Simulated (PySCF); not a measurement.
## Run report: C4H9FOSi, NMR shielding calculation

System: C4H9FOSi.
Method: GIAO BLYP/aug-cc-pVDZ NMR shielding, non-relativistic, gas phase (PySCF 2.14.0).

The geometry comes from this level: GFN2-xTB. Figures and captions count atoms from 1; the log counts them from 0 in places.

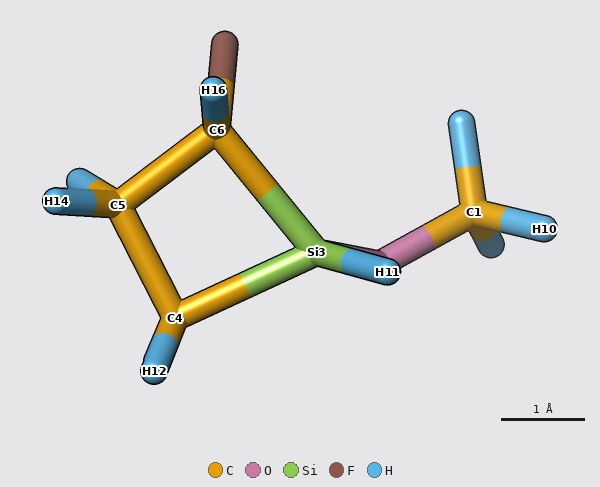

Fig. 1: The structure (stick view, seen at a tilt; atoms are numbered from 1 in the order of the input).

**Input file**
```
{"job": {"kind": "nmr", "xc": "BLYP", "basis": "aug-cc-pVDZ", "pop": true}, "charge": 0, "multiplicity": 1}
C      2.672841    -0.676109     0.022188
O      1.315512    -0.924570    -0.223942
Si     0.005627    -0.515397     0.621124
C     -1.537235    -0.762710    -0.460105
C     -1.785975     0.759196    -0.546128
C     -0.700036     1.275888     0.413309
F      0.131362     2.213653    -0.187854
H      2.870526     0.396737     0.035148
H      3.243491    -1.140807    -0.781866
H      2.974062    -1.105778     0.979581
H      0.047587    -0.969796     2.011182
H     -2.351747    -1.283838     0.035050
H     -1.394605    -1.229364    -1.430628
H     -2.790428     1.050079    -0.243608
H     -1.602225     1.141422    -1.548404
H     -1.106354     1.780337     1.293543
```

The first line tells a small driver script what to run in PySCF; the rest is the geometry in Å.

Machine: 1 CPU thread, shared host.

Launched with:
```bash
OMP_NUM_THREADS=1 python <driver script> task.json out
```

**Log**
```
coarse grid: 13720 points
cycle   1  E = -622.0805131149  dE =  7.651e-01  |g| = 9.726e-01  |ddm| = 1.378e+01
cycle   2  E = -621.2207651070  dE =  8.597e-01  |g| = 2.230e+00  |ddm| = 5.499e+00
cycle   3  E = -622.2577589404  dE = -1.037e+00  |g| = 3.020e-01  |ddm| = 3.922e+00
cycle   4  E = -622.2750217690  dE = -1.726e-02  |g| = 1.453e-01  |ddm| = 9.736e-01
cycle   5  E = -622.2798893892  dE = -4.868e-03  |g| = 2.990e-02  |ddm| = 4.013e-01
cycle   6  E = -622.2801476282  dE = -2.582e-04  |g| = 8.442e-03  |ddm| = 1.074e-01
cycle   7  E = -622.2801642329  dE = -1.660e-05  |g| = 2.380e-03  |ddm| = 2.057e-02
cycle   8  E = -622.2801652151  dE = -9.821e-07  |g| = 9.833e-04  |ddm| = 5.128e-03
final grid: 127920 points
cycle   9  E = -622.3018068854  dE = -2.501e-05  |g| = 1.392e-02  |ddm| = 2.988e-01
cycle  10  E = -622.3016844483  dE =  1.224e-04  |g| = 2.822e-02  |ddm| = 8.555e-02
cycle  11  E = -622.3018469539  dE = -1.625e-04  |g| = 2.789e-03  |ddm| = 5.054e-02
cycle  12  E = -622.3018486464  dE = -1.693e-06  |g| = 5.624e-04  |ddm| = 6.497e-03
cycle  13  E = -622.3018487112  dE = -6.479e-08  |g| = 2.255e-04  |ddm| = 1.543e-03
cycle  14  E = -622.3018487206  dE = -9.428e-09  |g| = 4.236e-05  |ddm| = 3.741e-04
cycle  15  E = -622.3018487209  dE = -3.574e-10  |g| = 1.487e-05  |ddm| = 1.364e-04
```

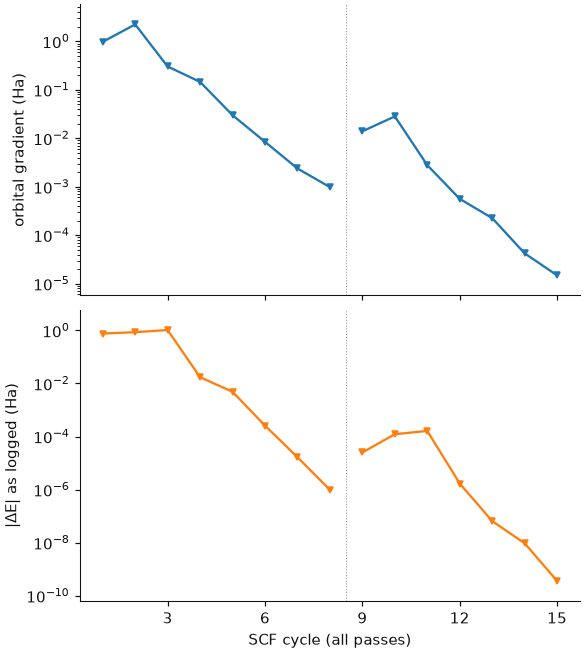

Fig. 2: Convergence of the self-consistent field: orbital gradient and size of the energy change against the SCF cycle. The dotted line marks the change from a coarse to the final integration grid. The first 8 cycles use a coarse grid, the final grid takes over at cycle 9, and the field converges after 15 cycles in all.

```
converged SCF energy = -622.3018487209

GIAO shielding tensors (ppm)
atom      isotropic    diamagn.    paramagn.     s11        s22        s33       span
  0 C      136.784     168.999     -32.215    108.921    109.534    191.897     82.976
  1 O      311.021     359.628     -48.607    276.705    315.564    340.794     64.090
  2 Si     397.583     876.078    -478.495    348.543    400.056    444.150     95.606
  3 C      175.182     195.568     -20.386    149.623    176.433    199.491     49.868
  4 C      157.603     190.003     -32.400    131.666    158.453    182.691     51.026
  5 C       90.582     202.823    -112.241     48.618     85.576    137.552     88.934
  6 F      387.017     464.607     -77.590    319.156    369.018    472.877    153.721
  7 H       27.621      24.706       2.916     23.161     26.107     33.596     10.434
  8 H       27.682      31.786      -4.104     23.785     25.552     33.710      9.925
  9 H       27.884      27.346       0.537     24.296     25.316     34.039      9.743
 10 H       25.848      19.407       6.441     22.489     24.395     30.659      8.170
 11 H       30.534      33.043      -2.509     26.906     29.233     35.465      8.559
 12 H       30.291      29.148       1.143     27.087     28.238     35.547      8.460
 13 H       28.908      30.734      -1.826     25.259     28.217     33.249      7.990
 14 H       29.521      27.195       2.326     26.454     28.614     33.495      7.041
 15 H       26.327      32.771      -6.444     23.568     26.311     29.101      5.533
```

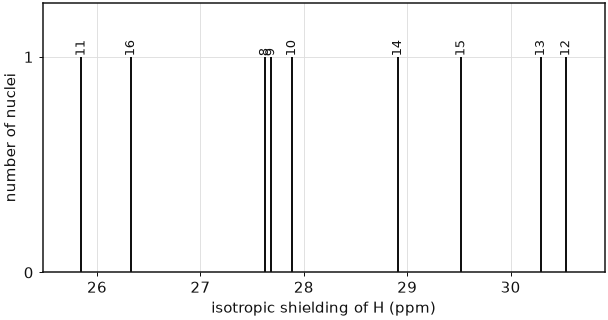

Fig. 3: Isotropic shieldings of the hydrogen nuclei in this fixed geometry, labelled by atom number; shielding grows to the right, so chemical shift grows to the left. The least shielded is H11 (25.8 ppm), the most shielded H12 (30.5 ppm).

**Key numbers**

- outcome: converged
- total energy: −622.301849 hartree
- HOMO: −5.86 eV
- LUMO: −0.82 eV
- dipole moment: 1.38 D
- isotropic shielding, C: 90.6 to 175.2 ppm
- isotropic shielding, O: 311.0 ppm
- isotropic shielding, Si: 397.6 ppm
- isotropic shielding, F: 387.0 ppm
- isotropic shielding, H: 25.8 to 30.5 ppm
- wall time: 86 s
- peak memory: 0.75 GiB

**Remarks**

Settings chosen away from the usual ones: BLYP/aug-cc-pVDZ.

Hardware: one thread of Arm Neoverse N1. The machine was shared with other jobs.
